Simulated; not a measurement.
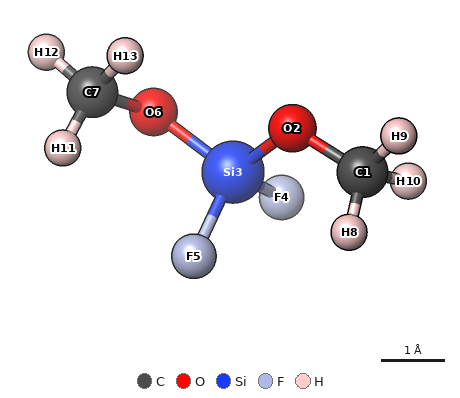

Starting structure of C2H6F2O2Si (coarse preliminary run). A ball-and-stick model, seen from a free direction.

The start comes from a force field.

The calculation used an electronic-structure code, RKS PBE-D4/def2-SVP.

The input:
```yaml
crystal:
  periodic: [false, false, false]
  atoms:
    - {symbol: C, position_ang: [-1.885100, -0.211800, 1.303600]}
    - {symbol: O, position_ang: [-1.074800, -0.262100, 0.170800]}
    - {symbol: Si, position_ang: [0.178600, 0.791100, 0.088600]}
    - {symbol: F, position_ang: [-0.260100, 2.295400, 0.245800]}
    - {symbol: F, position_ang: [1.205300, 0.448400, 1.294700]}
    - {symbol: O, position_ang: [1.032000, 0.649100, -1.328200]}
    - {symbol: C, position_ang: [1.720000, -0.590900, -1.576800]}
    - {symbol: H, position_ang: [-1.359900, -0.350100, 2.220700]}
    - {symbol: H, position_ang: [-2.709100, -0.910800, 1.225800]}
    - {symbol: H, position_ang: [-2.423700, 0.812800, 1.361900]}
    - {symbol: H, position_ang: [2.458900, -0.792500, -0.811300]}
    - {symbol: H, position_ang: [2.202100, -0.511300, -2.540200]}
    - {symbol: H, position_ang: [0.936300, -1.402200, -1.640500]}
basis:
  gaussian: {orbitals: def2-SVP}
hamiltonian: {xc: pbe, dispersion: d4}
relax: {f_tol: 0.03, max_steps: 200}
```

Command:
```bash
dft run in.yaml --threads 4 --pin off --events-out ev --progress --plain --max-ram 11315MiB
```

Predict the outcome.

The atom that moves furthest after the best rigid fit is F5 (0.49 Å). By element the largest moves are F 0.49 Å, H 0.38 Å, O 0.32 Å, Si 0.23 Å, C 0.12 Å. Among the contacts that change: C1–H10 1.159 → 1.112 Å, C1–H8 1.066 → 1.112 Å, Si3–F4 1.575 → 1.616 Å, C1–O2 1.394 → 1.422 Å. Among the angles between lasting bonds that change: Si3–O6–C7 117.8° → 125.1°, F5–Si3–O6 106.9° → 112.8°, H9–C1–H10 102.7° → 108.3°. Among other motions, groups turn about Si3–O6 by about 25°. After 12 accepted moves (13 points after the start) the energy has fallen by 27.2 kJ/mol. The largest force component goes from 2.2 to 0.014 eV/Å. The line search rejected the trial step at point 6 of the run, counted from 0. The forces were under the threshold at step 5 (counted from 0), but the run went on from there.

Final geometry:

```xyz
13

C    -1.8832   -0.2584    1.2468
O    -0.9670   -0.0813    0.1743
Si    0.3128    0.9530    0.1789
F    -0.1402    2.5017    0.0821
F     1.0972    0.8141    1.5957
O     1.2722    0.6428   -1.1098
C     1.6128   -0.6547   -1.5827
H    -1.3602   -0.3961    2.2185
H    -2.4896   -1.1633    1.0416
H    -2.5724    0.6100    1.3372
H     2.4298   -1.1017   -0.9747
H     1.9692   -0.5599   -2.6280
H     0.7390   -1.3412   -1.5650
```

The end point in the same view:

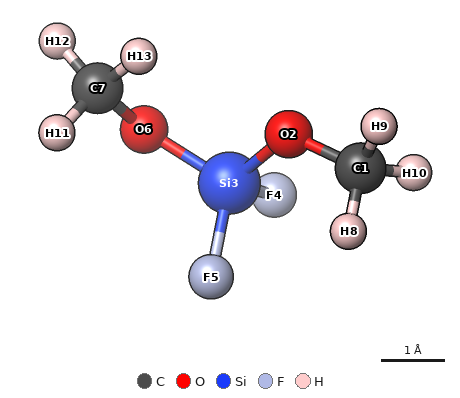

Run time: a run of the calculation behind this (13 atoms in its input) took 28 s (wall time) on 4 threads of Arm Neoverse V1. The host was shared, and the program was a development build.
